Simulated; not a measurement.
# AlH₂Cl: molecular dynamics (part 1 of 3)

AlH₂Cl, computed with RKS PBE-D4/def2-SVP.

It belongs to a series of runs on one base structure; here: dynamics from the start. Figures and captions count atoms from 1; the log counts them from 0 in places.

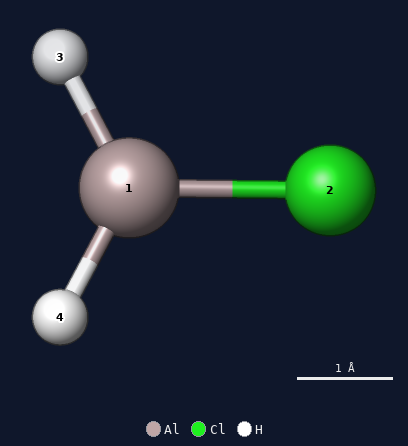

The input geometry (ball-and-stick view, seen at an oblique angle; atoms are numbered from 1 in the order of the input). Sticks mark near contacts. Bond lengths as drawn: Al–Cl 2.12 Å and Al–H 1.59 Å.

## Input file
```yaml
crystal:
  periodic: [false, false, false]
  atoms:
    - { symbol: Al, position_ang: [0.0, 0.0, 0.001524] }
    - { symbol: Cl, position_ang: [0.0, 0.0, 2.120621] }
    - { symbol: H, position_ang: [1.414782, 0.0, -0.726072] }
    - { symbol: H, position_ang: [-1.414782, 0.0, -0.726072] }
basis:
  gaussian: { orbitals: def2-SVP }
hamiltonian:
  xc: pbe
  dispersion: d4
md:
  timestep: 0.5
  n_steps: 166
  ensemble: nvt_langevin
  temperature: 100.0
  initial_velocities: maxwell_boltzmann
  seed: 80638
  friction: 0.02
  temperature_schedule:
    - { n_steps: 41, end_temperature: 100.0 }
    - { n_steps: 125, end_temperature: 25.0 }
```

Run on 1 thread of Intel Xeon (Granite Rapids), 32 GiB of memory available, shared host.

Command:
```bash
dft run input.yaml --threads 1 --pin off --max-ram 2048MiB --backend cpu --events-out ev --progress --plain --runs-dir out
```

## What the program printed
```
Engine: dft, x86_64-unknown-linux-gnu
Functional definition: PBE
  parameter kappa = 0.804
  parameter beta = 0.06672455060314922
  exchange = pbe_x(kappa = kappa, mu = beta*pi^2/3)
  correlation = pbe_c(beta = beta)
504 factors; their error is unknown
mean field evaluation 1: about -19137.4131 eV, gradient 1.6e1 eV
mean field evaluation 2: about -19137.7393 eV, gradient 1.4e1 eV
mean field evaluation 4: about -19138.3346 eV, gradient 4.4e-1 eV
mean field evaluation 8: about -19138.3071 eV, gradient 3.7e-3 eV
mean field -19138.30707582 eV, -703.3198126261 hartree, gradient 6.2e-5 eV, S^2 0.000000; 0 other end points of the search recorded, 0 dependent functions left out
the calculation of the forces begins
reference -19138.30710849 eV, -703.3198138264 hartree; 16, 16 occupied and 30, 30 virtual orbitals, 504 factors
md step     0: t =     0.00 fs  T =    75.0 K (target 100.0 K)  F+E_penalty+E_count = -19138.36016796 eV  E_kin = 0.038778 eV  (22 SCF iters)
these checks for a lower state are left out or cut short: starts, cluster_reference, orbital_swaps, neighbouring_geometries, increment
504 factors; their error is unknown
mean field evaluation 16: about -19138.3067 eV, gradient 7.5e-5 eV
mean field -19138.30665857 eV, -703.3197972922 hartree, gradient 5.6e-6 eV, S^2 0.000000; 0 other end points of the search recorded, 0 dependent functions left out
the calculation of the forces begins
reference -19138.30669123 eV, -703.3197984925 hartree; 16, 16 occupied and 30, 30 virtual orbitals, 504 factors
md step     1: t =     0.50 fs  T =    74.1 K (target 100.0 K)  F+E_penalty+E_count = -19138.35978812 eV  E_kin = 0.038296 eV  (20 SCF iters)
[... from here on the SCF iterations and repeated set-up lines of each step are left out, up to the last step ...]
md step     2: t =     1.00 fs  T =    65.4 K (target 100.0 K)  F+E_penalty+E_count = -19138.35865233 eV  E_kin = 0.033809 eV  (27 SCF iters)
md step     3: t =     1.50 fs  T =    55.7 K (target 100.0 K)  F+E_penalty+E_count = -19138.35687525 eV  E_kin = 0.028818 eV  (20 SCF iters)
md step     4: t =     2.00 fs  T =    48.8 K (target 100.0 K)  F+E_penalty+E_count = -19138.35475877 eV  E_kin = 0.025213 eV  (20 SCF iters)
md step     5: t =     2.50 fs  T =    39.2 K (target 100.0 K)  F+E_penalty+E_count = -19138.35271020 eV  E_kin = 0.020277 eV  (19 SCF iters)
md step     6: t =     3.00 fs  T =    43.6 K (target 100.0 K)  F+E_penalty+E_count = -19138.35088407 eV  E_kin = 0.022549 eV  (17 SCF iters)
md step     7: t =     3.50 fs  T =    38.7 K (target 100.0 K)  F+E_penalty+E_count = -19138.34918758 eV  E_kin = 0.019984 eV  (16 SCF iters)
md step     8: t =     4.00 fs  T =    36.8 K (target 100.0 K)  F+E_penalty+E_count = -19138.34780470 eV  E_kin = 0.019042 eV  (16 SCF iters)
md step     9: t =     4.50 fs  T =    34.3 K (target 100.0 K)  F+E_penalty+E_count = -19138.34671398 eV  E_kin = 0.017754 eV  (16 SCF iters)
md step    10: t =     5.00 fs  T =    35.6 K (target 100.0 K)  F+E_penalty+E_count = -19138.34600133 eV  E_kin = 0.018413 eV  (16 SCF iters)
md step    11: t =     5.50 fs  T =    38.6 K (target 100.0 K)  F+E_penalty+E_count = -19138.34608563 eV  E_kin = 0.019983 eV  (16 SCF iters)
md step    12: t =     6.00 fs  T =    40.2 K (target 100.0 K)  F+E_penalty+E_count = -19138.34663022 eV  E_kin = 0.020766 eV  (17 SCF iters)
md step    13: t =     6.50 fs  T =    45.1 K (target 100.0 K)  F+E_penalty+E_count = -19138.34733776 eV  E_kin = 0.023293 eV  (19 SCF iters)
md step    14: t =     7.00 fs  T =    49.5 K (target 100.0 K)  F+E_penalty+E_count = -19138.34826640 eV  E_kin = 0.025584 eV  (20 SCF iters)
md step    15: t =     7.50 fs  T =    47.6 K (target 100.0 K)  F+E_penalty+E_count = -19138.34884799 eV  E_kin = 0.024622 eV  (20 SCF iters)
md step    16: t =     8.00 fs  T =    54.4 K (target 100.0 K)  F+E_penalty+E_count = -19138.34883110 eV  E_kin = 0.028111 eV  (20 SCF iters)
md step    17: t =     8.50 fs  T =    52.1 K (target 100.0 K)  F+E_penalty+E_count = -19138.34808266 eV  E_kin = 0.026955 eV  (26 SCF iters)
md step    18: t =     9.00 fs  T =    47.3 K (target 100.0 K)  F+E_penalty+E_count = -19138.34654421 eV  E_kin = 0.024467 eV  (26 SCF iters)
md step    19: t =     9.50 fs  T =    43.8 K (target 100.0 K)  F+E_penalty+E_count = -19138.34425907 eV  E_kin = 0.022645 eV  (20 SCF iters)
md step    20: t =    10.00 fs  T =    33.7 K (target 100.0 K)  F+E_penalty+E_count = -19138.34149618 eV  E_kin = 0.017448 eV  (20 SCF iters)
md step    21: t =    10.50 fs  T =    33.2 K (target 100.0 K)  F+E_penalty+E_count = -19138.33830763 eV  E_kin = 0.017171 eV  (20 SCF iters)
md step    22: t =    11.00 fs  T =    21.9 K (target 100.0 K)  F+E_penalty+E_count = -19138.33486838 eV  E_kin = 0.011326 eV  (21 SCF iters)
md step    23: t =    11.50 fs  T =    17.0 K (target 100.0 K)  F+E_penalty+E_count = -19138.33189345 eV  E_kin = 0.008789 eV  (19 SCF iters)
md step    24: t =    12.00 fs  T =    13.1 K (target 100.0 K)  F+E_penalty+E_count = -19138.32971728 eV  E_kin = 0.006781 eV  (18 SCF iters)
md step    25: t =    12.50 fs  T =    12.1 K (target 100.0 K)  F+E_penalty+E_count = -19138.32819146 eV  E_kin = 0.006272 eV  (16 SCF iters)
md step    26: t =    13.00 fs  T =    11.1 K (target 100.0 K)  F+E_penalty+E_count = -19138.32740893 eV  E_kin = 0.005735 eV  (15 SCF iters)
md step    27: t =    13.50 fs  T =    15.3 K (target 100.0 K)  F+E_penalty+E_count = -19138.32741513 eV  E_kin = 0.007898 eV  (16 SCF iters)
md step    28: t =    14.00 fs  T =    25.8 K (target 100.0 K)  F+E_penalty+E_count = -19138.32768520 eV  E_kin = 0.013338 eV  (16 SCF iters)
md step    29: t =    14.50 fs  T =    30.3 K (target 100.0 K)  F+E_penalty+E_count = -19138.32826794 eV  E_kin = 0.015651 eV  (19 SCF iters)
md step    30: t =    15.00 fs  T =    30.1 K (target 100.0 K)  F+E_penalty+E_count = -19138.32947002 eV  E_kin = 0.015546 eV  (18 SCF iters)
md step    31: t =    15.50 fs  T =    35.5 K (target 100.0 K)  F+E_penalty+E_count = -19138.33118011 eV  E_kin = 0.018363 eV  (20 SCF iters)
md step    32: t =    16.00 fs  T =    38.2 K (target 100.0 K)  F+E_penalty+E_count = -19138.33315716 eV  E_kin = 0.019733 eV  (20 SCF iters)
md step    33: t =    16.50 fs  T =    47.3 K (target 100.0 K)  F+E_penalty+E_count = -19138.33524220 eV  E_kin = 0.024436 eV  (20 SCF iters)
md step    34: t =    17.00 fs  T =    52.4 K (target 100.0 K)  F+E_penalty+E_count = -19138.33702363 eV  E_kin = 0.027083 eV  (26 SCF iters)
md step    35: t =    17.50 fs  T =    49.0 K (target 100.0 K)  F+E_penalty+E_count = -19138.33808909 eV  E_kin = 0.025341 eV  (26 SCF iters)
md step    36: t =    18.00 fs  T =    56.4 K (target 100.0 K)  F+E_penalty+E_count = -19138.33813384 eV  E_kin = 0.029137 eV  (26 SCF iters)
md step    37: t =    18.50 fs  T =    58.6 K (target 100.0 K)  F+E_penalty+E_count = -19138.33691655 eV  E_kin = 0.030289 eV  (26 SCF iters)
md step    38: t =    19.00 fs  T =    65.9 K (target 100.0 K)  F+E_penalty+E_count = -19138.33462730 eV  E_kin = 0.034086 eV  (26 SCF iters)
md step    39: t =    19.50 fs  T =    61.7 K (target 100.0 K)  F+E_penalty+E_count = -19138.33132377 eV  E_kin = 0.031920 eV  (26 SCF iters)
md step    40: t =    20.00 fs  T =    61.2 K (target 100.0 K)  F+E_penalty+E_count = -19138.32725338 eV  E_kin = 0.031629 eV  (26 SCF iters)
md step    41: t =    20.50 fs  T =    47.2 K (target 100.0 K)  F+E_penalty+E_count = -19138.32296912 eV  E_kin = 0.024423 eV  (26 SCF iters)
md step    42: t =    21.00 fs  T =    40.5 K (target 99.7 K)  F+E_penalty+E_count = -19138.31936682 eV  E_kin = 0.020946 eV  (21 SCF iters)
md step    43: t =    21.50 fs  T =    35.5 K (target 99.1 K)  F+E_penalty+E_count = -19138.31660690 eV  E_kin = 0.018331 eV  (19 SCF iters)
md step    44: t =    22.00 fs  T =    29.1 K (target 98.5 K)  F+E_penalty+E_count = -19138.31499556 eV  E_kin = 0.015065 eV  (18 SCF iters)
md step    45: t =    22.50 fs  T =    35.7 K (target 97.9 K)  F+E_penalty+E_count = -19138.31530126 eV  E_kin = 0.018452 eV  (16 SCF iters)
md step    46: t =    23.00 fs  T =    43.1 K (target 97.3 K)  F+E_penalty+E_count = -19138.31752472 eV  E_kin = 0.022299 eV  (19 SCF iters)
md step    47: t =    23.50 fs  T =    55.6 K (target 96.7 K)  F+E_penalty+E_count = -19138.32127819 eV  E_kin = 0.028760 eV  (20 SCF iters)
md step    48: t =    24.00 fs  T =    72.5 K (target 96.1 K)  F+E_penalty+E_count = -19138.32598442 eV  E_kin = 0.037488 eV  (20 SCF iters)
md step    49: t =    24.50 fs  T =    87.5 K (target 95.5 K)  F+E_penalty+E_count = -19138.33107479 eV  E_kin = 0.045245 eV  (26 SCF iters)
md step    50: t =    25.00 fs  T =    95.9 K (target 94.9 K)  F+E_penalty+E_count = -19138.33554708 eV  E_kin = 0.049592 eV  (25 SCF iters)
md step    51: t =    25.50 fs  T =   113.7 K (target 94.3 K)  F+E_penalty+E_count = -19138.33881426 eV  E_kin = 0.058776 eV  (25 SCF iters)
md step    52: t =    26.00 fs  T =   126.2 K (target 93.7 K)  F+E_penalty+E_count = -19138.34073095 eV  E_kin = 0.065252 eV  (25 SCF iters)
md step    53: t =    26.50 fs  T =   122.2 K (target 93.1 K)  F+E_penalty+E_count = -19138.34103475 eV  E_kin = 0.063190 eV  (25 SCF iters)
md step    54: t =    27.00 fs  T =   119.3 K (target 92.5 K)  F+E_penalty+E_count = -19138.33979311 eV  E_kin = 0.061663 eV  (25 SCF iters)
md step    55: t =    27.50 fs  T =   121.2 K (target 91.9 K)  F+E_penalty+E_count = -19138.33731605 eV  E_kin = 0.062677 eV  (25 SCF iters)
md step    56: t =    28.00 fs  T =   123.5 K (target 91.3 K)  F+E_penalty+E_count = -19138.33410263 eV  E_kin = 0.063843 eV  (25 SCF iters)
md step    57: t =    28.50 fs  T =   122.1 K (target 90.7 K)  F+E_penalty+E_count = -19138.33051828 eV  E_kin = 0.063109 eV  (26 SCF iters)
md step    58: t =    29.00 fs  T =   121.6 K (target 90.1 K)  F+E_penalty+E_count = -19138.32685439 eV  E_kin = 0.062888 eV  (20 SCF iters)
md step    59: t =    29.50 fs  T =   114.5 K (target 89.5 K)  F+E_penalty+E_count = -19138.32352648 eV  E_kin = 0.059200 eV  (20 SCF iters)
md step    60: t =    30.00 fs  T =   118.2 K (target 88.9 K)  F+E_penalty+E_count = -19138.32120197 eV  E_kin = 0.061127 eV  (19 SCF iters)
md step    61: t =    30.50 fs  T =   120.9 K (target 88.3 K)  F+E_penalty+E_count = -19138.32043166 eV  E_kin = 0.062524 eV  (17 SCF iters)
md step    62: t =    31.00 fs  T =   126.3 K (target 87.7 K)  F+E_penalty+E_count = -19138.32157253 eV  E_kin = 0.065279 eV  (22 SCF iters)
md step    63: t =    31.50 fs  T =   133.4 K (target 87.1 K)  F+E_penalty+E_count = -19138.32442662 eV  E_kin = 0.068968 eV  (20 SCF iters)
md step    64: t =    32.00 fs  T =   153.5 K (target 86.5 K)  F+E_penalty+E_count = -19138.32864337 eV  E_kin = 0.079342 eV  (20 SCF iters)
md step    65: t =    32.50 fs  T =   156.1 K (target 85.9 K)  F+E_penalty+E_count = -19138.33375138 eV  E_kin = 0.080719 eV  (25 SCF iters)
md step    66: t =    33.00 fs  T =   187.0 K (target 85.3 K)  F+E_penalty+E_count = -19138.33929484 eV  E_kin = 0.096695 eV  (25 SCF iters)
md step    67: t =    33.50 fs  T =   201.9 K (target 84.7 K)  F+E_penalty+E_count = -19138.34437919 eV  E_kin = 0.104396 eV  (25 SCF iters)
md step    68: t =    34.00 fs  T =   205.2 K (target 84.1 K)  F+E_penalty+E_count = -19138.34838074 eV  E_kin = 0.106121 eV  (25 SCF iters)
md step    69: t =    34.50 fs  T =   202.2 K (target 83.5 K)  F+E_penalty+E_count = -19138.35100572 eV  E_kin = 0.104520 eV  (25 SCF iters)
md step    70: t =    35.00 fs  T =   200.7 K (target 82.9 K)  F+E_penalty+E_count = -19138.35193789 eV  E_kin = 0.103758 eV  (25 SCF iters)
md step    71: t =    35.50 fs  T =   201.4 K (target 82.3 K)  F+E_penalty+E_count = -19138.35122096 eV  E_kin = 0.104132 eV  (25 SCF iters)
md step    72: t =    36.00 fs  T =   196.8 K (target 81.7 K)  F+E_penalty+E_count = -19138.34921080 eV  E_kin = 0.101751 eV  (25 SCF iters)
md step    73: t =    36.50 fs  T =   177.3 K (target 81.1 K)  F+E_penalty+E_count = -19138.34633139 eV  E_kin = 0.091679 eV  (25 SCF iters)
md step    74: t =    37.00 fs  T =   158.1 K (target 80.5 K)  F+E_penalty+E_count = -19138.34288997 eV  E_kin = 0.081731 eV  (26 SCF iters)
md step    75: t =    37.50 fs  T =   157.4 K (target 79.9 K)  F+E_penalty+E_count = -19138.33911611 eV  E_kin = 0.081362 eV  (26 SCF iters)
md step    76: t =    38.00 fs  T =   161.9 K (target 79.3 K)  F+E_penalty+E_count = -19138.33559426 eV  E_kin = 0.083699 eV  (20 SCF iters)
md step    77: t =    38.50 fs  T =   162.3 K (target 78.7 K)  F+E_penalty+E_count = -19138.33305587 eV  E_kin = 0.083928 eV  (20 SCF iters)
md step    78: t =    39.00 fs  T =   162.0 K (target 78.1 K)  F+E_penalty+E_count = -19138.33158799 eV  E_kin = 0.083737 eV  (20 SCF iters)
md step    79: t =    39.50 fs  T =   161.3 K (target 77.5 K)  F+E_penalty+E_count = -19138.33182184 eV  E_kin = 0.083408 eV  (20 SCF iters)
md step    80: t =    40.00 fs  T =   170.5 K (target 76.9 K)  F+E_penalty+E_count = -19138.33384491 eV  E_kin = 0.088150 eV  (20 SCF iters)
md step    81: t =    40.50 fs  T =   191.8 K (target 76.3 K)  F+E_penalty+E_count = -19138.33682705 eV  E_kin = 0.099147 eV  (20 SCF iters)
md step    82: t =    41.00 fs  T =   213.3 K (target 75.7 K)  F+E_penalty+E_count = -19138.34021235 eV  E_kin = 0.110302 eV  (21 SCF iters)
md step    83: t =    41.50 fs  T =   225.9 K (target 75.1 K)  F+E_penalty+E_count = -19138.34340580 eV  E_kin = 0.116807 eV  (26 SCF iters)
md step    84: t =    42.00 fs  T =   229.1 K (target 74.5 K)  F+E_penalty+E_count = -19138.34571114 eV  E_kin = 0.118443 eV  (25 SCF iters)
md step    85: t =    42.50 fs  T =   226.4 K (target 73.9 K)  F+E_penalty+E_count = -19138.34703671 eV  E_kin = 0.117064 eV  (25 SCF iters)
md step    86: t =    43.00 fs  T =   209.7 K (target 73.3 K)  F+E_penalty+E_count = -19138.34708544 eV  E_kin = 0.108413 eV  (25 SCF iters)
md step    87: t =    43.50 fs  T =   208.3 K (target 72.7 K)  F+E_penalty+E_count = -19138.34571426 eV  E_kin = 0.107696 eV  (25 SCF iters)
md step    88: t =    44.00 fs  T =   187.2 K (target 72.1 K)  F+E_penalty+E_count = -19138.34299452 eV  E_kin = 0.096796 eV  (25 SCF iters)
md step    89: t =    44.50 fs  T =   190.2 K (target 71.5 K)  F+E_penalty+E_count = -19138.33902286 eV  E_kin = 0.098327 eV  (25 SCF iters)
md step    90: t =    45.00 fs  T =   163.1 K (target 70.9 K)  F+E_penalty+E_count = -19138.33420972 eV  E_kin = 0.084353 eV  (26 SCF iters)
md step    91: t =    45.50 fs  T =   156.0 K (target 70.3 K)  F+E_penalty+E_count = -19138.32917909 eV  E_kin = 0.080655 eV  (26 SCF iters)
md step    92: t =    46.00 fs  T =   138.2 K (target 69.7 K)  F+E_penalty+E_count = -19138.32405188 eV  E_kin = 0.071435 eV  (20 SCF iters)
md step    93: t =    46.50 fs  T =   121.8 K (target 69.1 K)  F+E_penalty+E_count = -19138.31941827 eV  E_kin = 0.062951 eV  (20 SCF iters)
md step    94: t =    47.00 fs  T =   111.9 K (target 68.5 K)  F+E_penalty+E_count = -19138.31584591 eV  E_kin = 0.057860 eV  (20 SCF iters)
md step    95: t =    47.50 fs  T =   100.6 K (target 67.9 K)  F+E_penalty+E_count = -19138.31351506 eV  E_kin = 0.051991 eV  (19 SCF iters)
md step    96: t =    48.00 fs  T =    98.5 K (target 67.3 K)  F+E_penalty+E_count = -19138.31228602 eV  E_kin = 0.050936 eV  (20 SCF iters)
md step    97: t =    48.50 fs  T =    88.1 K (target 66.7 K)  F+E_penalty+E_count = -19138.31163791 eV  E_kin = 0.045573 eV  (20 SCF iters)
md step    98: t =    49.00 fs  T =    89.3 K (target 66.1 K)  F+E_penalty+E_count = -19138.31136442 eV  E_kin = 0.046171 eV  (19 SCF iters)
md step    99: t =    49.50 fs  T =    90.5 K (target 65.5 K)  F+E_penalty+E_count = -19138.31160529 eV  E_kin = 0.046812 eV  (19 SCF iters)
md step   100: t =    50.00 fs  T =    90.9 K (target 64.9 K)  F+E_penalty+E_count = -19138.31261382 eV  E_kin = 0.046993 eV  (19 SCF iters)
md step   101: t =    50.50 fs  T =    95.2 K (target 64.3 K)  F+E_penalty+E_count = -19138.31406203 eV  E_kin = 0.049217 eV  (21 SCF iters)
md step   102: t =    51.00 fs  T =   102.8 K (target 63.7 K)  F+E_penalty+E_count = -19138.31557083 eV  E_kin = 0.053140 eV  (20 SCF iters)
```

Run time: the PBE-D4/def2-SVP dynamics run behind this (4 atoms in its input) took 54 s of wall time on one thread of Intel Xeon 6975P-C (Granite Rapids). The machine was shared, and the program was a development build.
